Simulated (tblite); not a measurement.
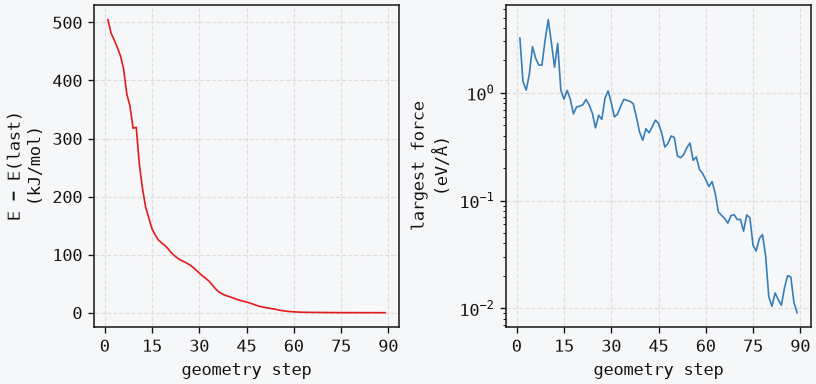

History of a geometry optimisation.

The run: C3H3BrClP3Si (SMILES [SiH3]c1pc(Cl)pc(Br)p1), by GFN2-xTB geometry optimisation, gas phase in tblite 0.8.0.

### How did the optimisation end?

The optimisation met its thresholds at geometry 89, counting the start as the first. The energy fell by about 500 kJ/mol from the first step to the last. The largest force goes from about 3.2 eV/Å at the start to 9 × 10⁻³ eV/Å at the end.
